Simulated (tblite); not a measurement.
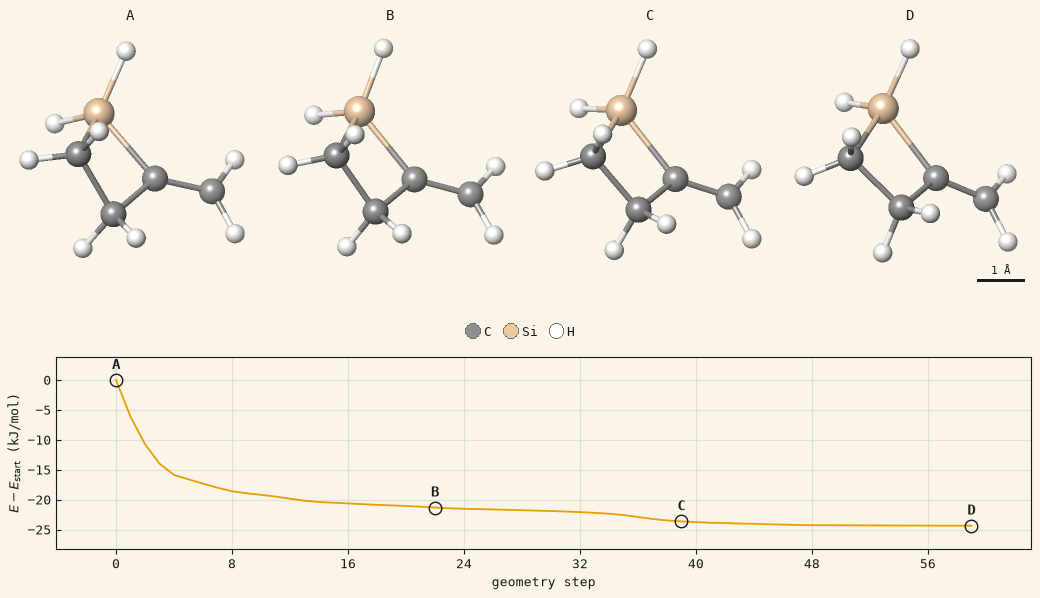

Frames of a relaxation of C$_{4}$H$_{8}$Si, marked on the history of the run. A ball-and-stick model, seen at a tilt.

Method: GFN2-xTB geometry optimisation, gas phase in tblite. 

What happens along the run?

The largest move after the best rigid fit is that of an H atom, 0.65 Å. Largest moves by element: H 0.65 Å, C 0.28 Å, Si 0.16 Å. Near-neighbour distances that change, for instance: C–Si 1.881 → 1.918 Å, C–C 1.352 → 1.321 Å, C–Si 1.868 → 1.893 Å, C–C 1.569 → 1.545 Å. Among the angles between lasting bonds that change: H–Si–H 117.8° → 110.9°, C–C–C 92.8° → 98.9°, C–C–H 116.9° → 112.1°. Among other motions, torsion angles change about C–C by about 25°, C–C by about 25°, C–Si by about 20°. Over 59 geometry steps the energy falls by 24.3 kJ/mol. From step 0 to 22: an H atom moves most (0.19 Å), energy −21.3 kJ/mol. From step 22 to 39: H atoms move most (0.28 Å), energy −2.31 kJ/mol. From step 39 to 59: H atoms move most (0.27 Å), energy −0.72 kJ/mol.

```json
{"step": "0", "E − E(0), kJ/mol": "0.00"}
{"step": "1", "E − E(0), kJ/mol": "-6.13"}
{"step": "2", "E − E(0), kJ/mol": "-10.73"}
{"step": "3", "E − E(0), kJ/mol": "-13.97"}
{"step": "4", "E − E(0), kJ/mol": "-15.86"}
{"step": "5", "E − E(0), kJ/mol": "-16.59"}
{"step": "6", "E − E(0), kJ/mol": "-17.31"}
{"step": "7", "E − E(0), kJ/mol": "-17.99"}
{"step": "8", "E − E(0), kJ/mol": "-18.58"}
{"step": "9", "E − E(0), kJ/mol": "-18.92"}
{"step": "10", "E − E(0), kJ/mol": "-19.18"}
{"step": "13", "E − E(0), kJ/mol": "-20.16"}
{"step": "15", "E − E(0), kJ/mol": "-20.50"}
{"step": "18", "E − E(0), kJ/mol": "-20.85"}
{"step": "20", "E − E(0), kJ/mol": "-21.04"}
{"step": "23", "E − E(0), kJ/mol": "-21.43"}
{"step": "25", "E − E(0), kJ/mol": "-21.56"}
{"step": "28", "E − E(0), kJ/mol": "-21.75"}
{"step": "31", "E − E(0), kJ/mol": "-21.97"}
{"step": "33", "E − E(0), kJ/mol": "-22.19"}
{"step": "36", "E − E(0), kJ/mol": "-22.88"}
{"step": "38", "E − E(0), kJ/mol": "-23.46"}
{"step": "41", "E − E(0), kJ/mol": "-23.84"}
{"step": "44", "E − E(0), kJ/mol": "-24.02"}
{"step": "46", "E − E(0), kJ/mol": "-24.16"}
{"step": "49", "E − E(0), kJ/mol": "-24.26"}
{"step": "51", "E − E(0), kJ/mol": "-24.28"}
{"step": "54", "E − E(0), kJ/mol": "-24.31"}
{"step": "56", "E − E(0), kJ/mol": "-24.32"}
{"step": "59", "E − E(0), kJ/mol": "-24.33"}
```

The GFN2-xTB geometry optimisation behind this (13 atoms in its input) took 0.45 s on one thread of Arm Neoverse N1, with a peak memory of 0.18 GiB. The host was shared, so the time is rough.
